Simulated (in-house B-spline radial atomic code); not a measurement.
**Lu: a test of the number of damped steps**

How far can the number of damped steps be changed before the Lu run goes wrong?

Program: in-house B-spline radial atomic code version 1. Level of theory: scalar-relativistic (spin-free one-electron X2C) revTPSS, spin-polarised, spherical fractional occupations, Fermi nucleus, basis-set limit. These are calculated values, not measurements, unless marked.

**1. The system**

* element: lutetium (Z = 71)
* charge: 0
* electrons: 71
* configuration: [Xe] 4f14 5d1 6s2
* Hamiltonian: scalar-relativistic (X2C)
* nucleus: Fermi, rms radius 5.370 fm

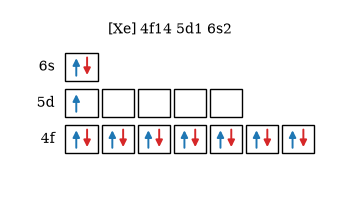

Outer shells as boxes.

Where spins are not typed, each open shell is filled with up spins first.

A run counts as converged when the orbital gradient is under the tolerance times 71 hartree (or under the basis's noise floor) and the energy moved by less than 1e-8 hartree times the root of its size. Energy differences under 4e-05 hartree are noise.

Settings, as recorded:

```ini
Z = 71
electrons = 71.0
configuration = [Xe] 4f14 5d1 6s2
hamiltonian = x2c
method = revtpss,revtpss
spin_polarised = True
nucleus = fermi
rms_radius = 5.37
mass_number = 175
atomic_mass = 174.940777211
speed_of_light = 137.035999084
knot_spacing = 0.22
spline_order = 8
gauss_points = 12
box_radius = 50
max_iterations = 70
damping = 0.5
damped_steps = 3
diis_vectors = 10
tolerance = 1e-08
start = Thomas-Fermi
```

The reference is known from an earlier run: -14561.580994 hartree in all. Up to eight levels, counted from the top:

```tsv
orbital	occupation	energy (eV)	<r> (bohr)
5s down	1	-61.161	1.173
5p up	3	-32.226	1.395
5p down	3	-31.847	1.389
4f up	7	-9.529	0.7266
4f down	7	-9.461	0.7231
6s up	1	-4.888	3.631
6s down	1	-4.374	3.722
5d up	1	-1.926	2.882
```

**2. Number of damped steps 0**

Settings: those of step 1 with these lines changed.

```diff
@@ -17,3 +17,3 @@
 damping = 0.5
-damped_steps = 3
+damped_steps = 0
 diis_vectors = 10
```

Started as:

```bash
python run_scf.py task.json out
```

task.json lists these runs, among others, and the program works through them in turn.

The program writes no log. Results of the run, from its result record (rounded, main fields):

```text
{
  "status": "converged",
  "scf [iteration, energy, orbital gradient]": [
    [1, -14561.577434, 0.115],
    [2, -14561.5807537, 0.00289],
    [3, -14561.5794069, 0.00716],
    [4, -14561.5808915, 0.00175],
    [5, -14561.5809934, 0.000128],
    [6, -14561.5809943, 1.49e-05],
    [7, -14561.5809943, 3.01e-06],
    [8, -14561.5809943, 3.07e-07]
  ],
  "energy [hartree]": {"total": -14561.5809943, "kinetic": 16238.641554, "nuclear": -36229.7350644, "coulomb": 5732.655084, "xc": -303.142567866},
  "orbitals [hartree, bohr; first row names the columns]": [
    ["name", "occ", "eps", "<r>"],
    ["1s up", 1.0, -2318.4229, 0.018537],
    ["1s down", 1.0, -2318.423, 0.018537],
    ["2s up", 1.0, -394.57218, 0.081061],
    ["2s down", 1.0, -394.57153, 0.081061],
    ["2p up", 3.0, -347.96502, 0.072405],
    ["2p down", 3.0, -347.96452, 0.072405],
    ["3s up", 1.0, -89.494331, 0.21209],
    ["3s down", 1.0, -89.49451, 0.21209],
    ["3p up", 3.0, -75.426306, 0.21163],
    ["3p down", 3.0, -75.42644, 0.21163],
    ["3d up", 5.0, -58.103846, 0.19248],
    ["3d down", 5.0, -58.103619, 0.19248],
    ["4s up", 1.0, -17.83975, 0.47816],
    ["4s down", 1.0, -17.839753, 0.47817],
    ["4p up", 3.0, -13.204078, 0.50732],
    ["4p down", 3.0, -13.204162, 0.50733],
    ["4d up", 5.0, -7.0455999, 0.54801],
    ["4d down", 5.0, -7.0455688, 0.54799],
    ["5s up", 1.0, -2.2560819, 1.1759],
    ["5s down", 1.0, -2.247614, 1.1733],
    ["5p up", 3.0, -1.1842726, 1.3947],
    ["5p down", 3.0, -1.1703738, 1.3892],
    ["4f up", 7.0, -0.3501747, 0.72664],
    ["4f down", 7.0, -0.34767807, 0.72305],
    ["5d up", 1.0, -0.070763369, 2.8816],
    ["6s up", 1.0, -0.17962019, 3.6308],
    ["6s down", 1.0, -0.160737, 3.7218]
  ],
  "sum_r [bohr^k]": {"-1": 526.486, "1": 44.81545, "2": 74.25301},
  "energy_minus_base [hartree]": -4.67480277e-10
}
```

It took 0.64 s on 1 thread, shared host.

energy_minus_base is the energy less that of the reference run. Meta-GGA runs start from a PBE run whose iterations are not counted.

**3. Number of damped steps 1**

Settings: those of step 2 with these lines changed.

```diff
@@ -17,3 +17,3 @@
 damping = 0.5
-damped_steps = 0
+damped_steps = 1
 diis_vectors = 10
```

Result record:

```text
{
  "status": "converged",
  "scf [iteration, energy, orbital gradient]": [
    [1, -14561.577434, 0.115],
    [2, -14561.5807537, 0.00289],
    [3, -14561.5794113, 0.00715],
    [4, -14561.5808906, 0.00176],
    [5, -14561.5809934, 0.000131],
    [6, -14561.5809943, 1.59e-05],
    [7, -14561.5809943, 3.07e-06],
    [8, -14561.5809943, 3.18e-07]
  ],
  "energy [hartree]": {"total": -14561.5809943, "kinetic": 16238.6415572, "nuclear": -36229.7350668, "coulomb": 5732.65508318, "xc": -303.142567913},
  "orbitals [hartree, bohr; first row names the columns]": [
    ["name", "occ", "eps", "<r>"],
    ["1s up", 1.0, -2318.4229, 0.018537],
    ["1s down", 1.0, -2318.423, 0.018537],
    ["2s up", 1.0, -394.57218, 0.081061],
    ["2s down", 1.0, -394.57153, 0.081061],
    ["2p up", 3.0, -347.96502, 0.072405],
    ["2p down", 3.0, -347.96452, 0.072405],
    ["3s up", 1.0, -89.494331, 0.21209],
    ["3s down", 1.0, -89.49451, 0.21209],
    ["3p up", 3.0, -75.426306, 0.21163],
    ["3p down", 3.0, -75.42644, 0.21163],
    ["3d up", 5.0, -58.103846, 0.19248],
    ["3d down", 5.0, -58.103619, 0.19248],
    ["4s up", 1.0, -17.83975, 0.47816],
    ["4s down", 1.0, -17.839753, 0.47817],
    ["4p up", 3.0, -13.204078, 0.50732],
    ["4p down", 3.0, -13.204162, 0.50733],
    ["4d up", 5.0, -7.0455999, 0.54801],
    ["4d down", 5.0, -7.0455688, 0.54799],
    ["5s up", 1.0, -2.256082, 1.1759],
    ["5s down", 1.0, -2.247614, 1.1733],
    ["5p up", 3.0, -1.1842727, 1.3947],
    ["5p down", 3.0, -1.1703739, 1.3892],
    ["4f up", 7.0, -0.35017473, 0.72664],
    ["4f down", 7.0, -0.3476781, 0.72305],
    ["5d up", 1.0, -0.070763405, 2.8816],
    ["6s up", 1.0, -0.17962021, 3.6308],
    ["6s down", 1.0, -0.16073703, 3.7218]
  ],
  "sum_r [bohr^k]": {"-1": 526.486, "1": 44.81545, "2": 74.25302},
  "energy_minus_base [hartree]": -4.74756234e-10
}
```

Wall time 0.64 s (1 thread, shared host).

**4. Number of damped steps 8**

Settings: those of step 3 with these lines changed.

```diff
@@ -17,3 +17,3 @@
 damping = 0.5
-damped_steps = 1
+damped_steps = 8
 diis_vectors = 10
```

Result record:

```text
{
  "status": "converged",
  "scf [iteration, energy, orbital gradient]": [
    [1, -14561.577434, 0.115],
    [2, -14561.5807537, 0.00289],
    [3, -14561.5808326, 0.0023],
    [4, -14561.5808785, 0.00189],
    [5, -14561.5809105, 0.00161],
    [6, -14561.5809335, 0.00137],
    [7, -14561.5809502, 0.00117],
    [8, -14561.5809622, 0.000994],
    [9, -14561.580971, 0.000848],
    [10, -14561.5808234, 0.0023],
    [11, -14561.5809943, 2.16e-06],
    [12, -14561.5809943, 5.35e-07]
  ],
  "energy [hartree]": {"total": -14561.5809943, "kinetic": 16238.6413932, "nuclear": -36229.7346337, "coulomb": 5732.65480584, "xc": -303.142559653},
  "orbitals [hartree, bohr; first row names the columns]": [
    ["name", "occ", "eps", "<r>"],
    ["1s up", 1.0, -2318.423, 0.018537],
    ["1s down", 1.0, -2318.423, 0.018537],
    ["2s up", 1.0, -394.57219, 0.081061],
    ["2s down", 1.0, -394.57153, 0.081061],
    ["2p up", 3.0, -347.96503, 0.072405],
    ["2p down", 3.0, -347.96453, 0.072405],
    ["3s up", 1.0, -89.494336, 0.21209],
    ["3s down", 1.0, -89.494516, 0.21209],
    ["3p up", 3.0, -75.426312, 0.21163],
    ["3p down", 3.0, -75.426446, 0.21163],
    ["3d up", 5.0, -58.103852, 0.19248],
    ["3d down", 5.0, -58.103624, 0.19248],
    ["4s up", 1.0, -17.839754, 0.47816],
    ["4s down", 1.0, -17.839757, 0.47817],
    ["4p up", 3.0, -13.204082, 0.50732],
    ["4p down", 3.0, -13.204166, 0.50733],
    ["4d up", 5.0, -7.0456035, 0.54801],
    ["4d down", 5.0, -7.0455724, 0.54799],
    ["5s up", 1.0, -2.256083, 1.1759],
    ["5s down", 1.0, -2.2476151, 1.1733],
    ["5p up", 3.0, -1.1842734, 1.3947],
    ["5p down", 3.0, -1.1703746, 1.3892],
    ["4f up", 7.0, -0.35017761, 0.72664],
    ["4f down", 7.0, -0.34768098, 0.72305],
    ["5d up", 1.0, -0.070763476, 2.8816],
    ["6s up", 1.0, -0.17962017, 3.6308],
    ["6s down", 1.0, -0.16073698, 3.7218]
  ],
  "sum_r [bohr^k]": {"-1": 526.486, "1": 44.81545, "2": 74.25299},
  "energy_minus_base [hartree]": -4.63842298e-10
}
```

It took 0.75 s on 1 thread, shared host.

**5. Number of damped steps 30**

Settings: those of step 4 with these lines changed.

```diff
@@ -17,3 +17,3 @@
 damping = 0.5
-damped_steps = 8
+damped_steps = 30
 diis_vectors = 10
```

Result record:

```text
{
  "status": "converged",
  "scf [iteration, energy, orbital gradient]": [
    [1, -14561.577434, 0.115],
    [2, -14561.5807537, 0.00289],
    [3, -14561.5808326, 0.0023],
    [4, -14561.5808785, 0.00189],
    [5, -14561.5809105, 0.00161],
    [6, -14561.5809335, 0.00137],
    [7, -14561.5809502, 0.00117],
    [8, -14561.5809622, 0.000994],
    [9, -14561.580971, 0.000848],
    [10, -14561.5809774, 0.000722],
    [11, -14561.580982, 0.000616],
    [12, -14561.5809854, 0.000525],
    [13, -14561.5809878, 0.000447],
    [14, -14561.5809896, 0.000381],
    [15, -14561.5809909, 0.000325],
    [16, -14561.5809918, 0.000277],
    [17, -14561.5809925, 0.000236],
    [18, -14561.580993, 0.000201],
    [19, -14561.5809933, 0.000171],
    [20, -14561.5809936, 0.000146],
    [21, -14561.5809938, 0.000124],
    [22, -14561.5809939, 0.000106],
    [23, -14561.580994, 9.04e-05],
    [24, -14561.5809941, 7.7e-05],
    [25, -14561.5809941, 6.56e-05],
    [26, -14561.5809942, 5.59e-05],
    [27, -14561.5809942, 4.77e-05],
    [28, -14561.5809942, 4.06e-05],
    [29, -14561.5809942, 3.46e-05],
    [30, -14561.5809943, 2.95e-05],
    [31, -14561.5809943, 2.52e-05],
    [32, -14561.5809941, 6.8e-05],
    [33, -14561.5809943, 2.59e-09]
  ],
  "energy [hartree]": {"total": -14561.5809943, "kinetic": 16238.641557, "nuclear": -36229.735185, "coulomb": 5732.6552036, "xc": -303.14256987},
  "orbitals [hartree, bohr; first row names the columns]": [
    ["name", "occ", "eps", "<r>"],
    ["1s up", 1.0, -2318.4229, 0.018537],
    ["1s down", 1.0, -2318.423, 0.018537],
    ["2s up", 1.0, -394.57218, 0.081061],
    ["2s down", 1.0, -394.57152, 0.081061],
    ["2p up", 3.0, -347.96502, 0.072405],
    ["2p down", 3.0, -347.96452, 0.072405],
    ["3s up", 1.0, -89.494329, 0.21209],
    ["3s down", 1.0, -89.494508, 0.21209],
    ["3p up", 3.0, -75.426304, 0.21163],
    ["3p down", 3.0, -75.426439, 0.21163],
    ["3d up", 5.0, -58.103844, 0.19248],
    ["3d down", 5.0, -58.103617, 0.19248],
    ["4s up", 1.0, -17.839748, 0.47816],
    ["4s down", 1.0, -17.839751, 0.47817],
    ["4p up", 3.0, -13.204076, 0.50732],
    ["4p down", 3.0, -13.20416, 0.50733],
    ["4d up", 5.0, -7.0455981, 0.54801],
    ["4d down", 5.0, -7.0455669, 0.54799],
    ["5s up", 1.0, -2.2560802, 1.1759],
    ["5s down", 1.0, -2.2476122, 1.1733],
    ["5p up", 3.0, -1.1842711, 1.3947],
    ["5p down", 3.0, -1.1703722, 1.3892],
    ["4f up", 7.0, -0.35017291, 0.72664],
    ["4f down", 7.0, -0.34767626, 0.72305],
    ["5d up", 1.0, -0.070762531, 2.8816],
    ["6s up", 1.0, -0.17961963, 3.6308],
    ["6s down", 1.0, -0.16073648, 3.7218]
  ],
  "sum_r [bohr^k]": {"-1": 526.486, "1": 44.81543, "2": 74.25287},
  "energy_minus_base [hartree]": -4.78394213e-10
}
```

Wall time 1.4 s (1 thread, shared host).

**6. Results**

| run | outcome | iterations | energy less the reference (hartree) |
| --- | --- | --- | --- |
| reference | converged | 9 | 0 |
| number of damped steps 0 | converged | 8 | below noise |
| number of damped steps 1 | converged | 8 | below noise |
| number of damped steps 8 | converged | 12 | below noise |
| number of damped steps 30 | converged | 33 | below noise |

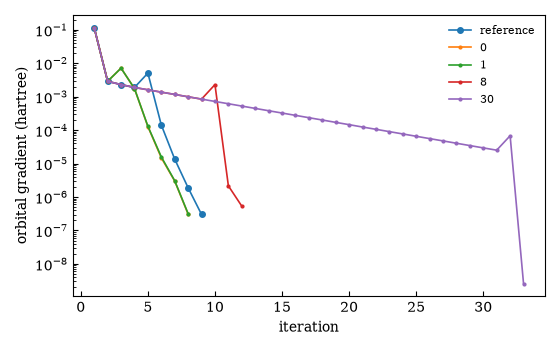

Orbital gradient by iteration, labelled by the number of damped steps.

What this shows: Of 4 changed inputs, 4 gave the reference energy within 4e-05 hartree. Among the runs that reach the reference energy the iterations number 8 to 33, against 9: this setting changes the number of steps, not the answer. No value tried here spoils the result.
